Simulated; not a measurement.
# Band structure of puckered SnSe 3 layers in an electric field

Puckered SnSe 3 layers, with a = 4.311 Å and b = 4.232 Å in the plane. Calculated with the PBE functional (a plane-wave cutoff of 420 eV and 10 × 10 × 1 k-points). The field stands at right angles to the layer. Each panel has its zero at its own valence-band top.

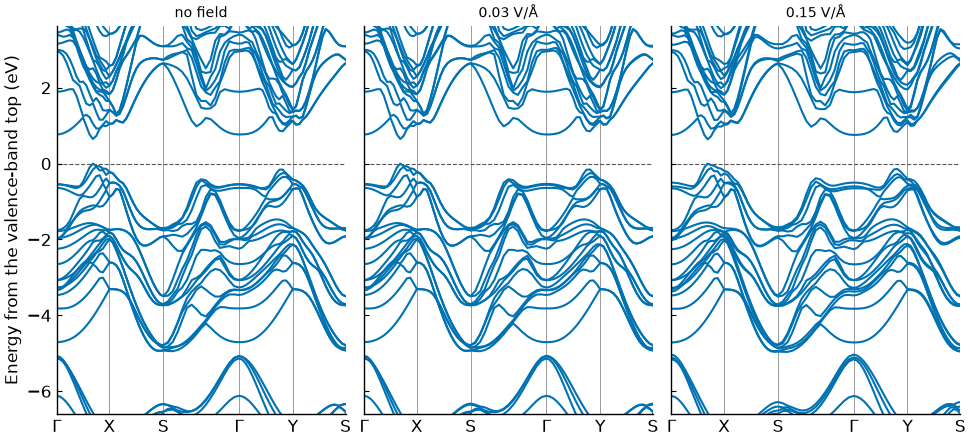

| field | gap on the path (eV) | smallest vertical gap (eV) | valence top | conduction bottom |
| --- | --- | --- | --- | --- |
| no field | 0.65 | 0.65 | between X and Γ (about 31 % of the way from X) | between X and Γ (about 31 % of the way from X) |
| 0.03 V/Å | 0.65 | 0.65 | between X and Γ (about 31 % of the way from X) | between X and Γ (about 31 % of the way from X) |
| 0.15 V/Å | 0.64 | 0.64 | between X and Γ (about 31 % of the way from X) | between X and Γ (about 31 % of the way from X) |

The gap on this path changes by less than 0.01 eV. Spin–orbit coupling is left out.

What the underlying runs cost (PBE-D3(BJ), SnSe, 12 atoms, k-mesh 10×10×1, cutoff 420 eV), all on 4 threads of Arm Neoverse V1, shared host:

| run | runs | wall time |
| --- | --- | --- |
| SCF, bands and DOS | 1 | 4.1 min |
| SCF and bands | 2 | 4.1 to 4.3 min each |
